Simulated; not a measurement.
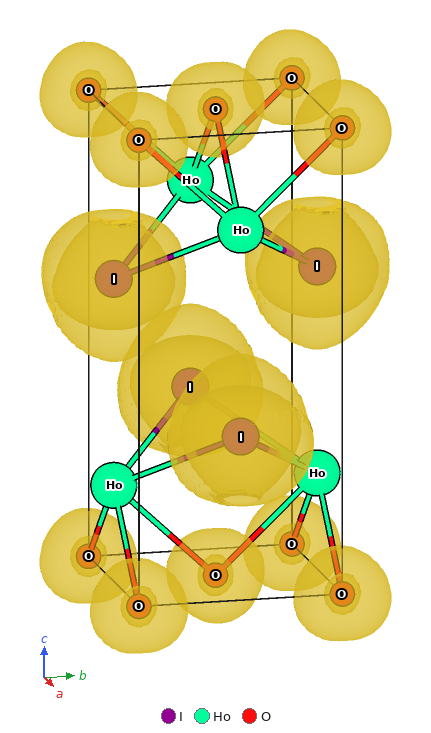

HoIO. Isosurface of the ELF at 0.7 (yellow), seen slightly off an axis. Core shells are left out. Sticks mark near contacts.

Space group P4/nmm; built by placing these elements on a known structure type; computed pressure about −9 GPa in this cell; the SCF solution may not be the lowest one; Hubbard U of 7.4 eV on Ho f only; the program warned that a starting moment wasn't kept; spin-polarised.

All numbers below come from DFT, PAW plane waves, r2SCAN+U.

In a PAW calculation such maps are meaningful between the atoms, not at the nuclei.

```cif
data_structure
_symmetry_space_group_name_H-M 'P 1'
_symmetry_Int_Tables_number 1
_cell_length_a 3.9527
_cell_length_b 3.9527
_cell_length_c 9.0701
_cell_angle_alpha 90.000
_cell_angle_beta 90.000
_cell_angle_gamma 90.000
_cell_volume 141.71
loop_
_atom_site_label
_atom_site_type_symbol
_atom_site_fract_x
_atom_site_fract_y
_atom_site_fract_z
_atom_site_occupancy
I1 I 0.50000 0.00000 0.64900 1
I2 I 0.00000 0.50000 0.35100 1
Ho1 Ho 0.50000 0.00000 0.20600 1
Ho2 Ho 0.00000 0.50000 0.79400 1
O1 O 0.00000 0.00000 0.00000 1
O2 O 0.50000 0.50000 0.00000 1
```

Describe the localisation domains.

At this value the surface marks out two regions wrapped around I (the valence shell of each) and two regions wrapped around O (the valence shell of each), counted in one cell of 6 atoms. Regions shared between cells count once. Profiles from the grid: Ho–O (2.72 Å): the ELF is about 0.10 at the midpoint: no shared electron pair shows on this line. Ho–I (3.09 Å): the ELF peaks at about 0.75 in the valence shell of I, 1.2 Å from its nucleus, and drops to about 0.10 between the two atoms: no localised pair shows between them.

Run time: the run behind this (6 atoms in its input) took 10 min of wall time on one thread (processor not recorded). The program was a development build.
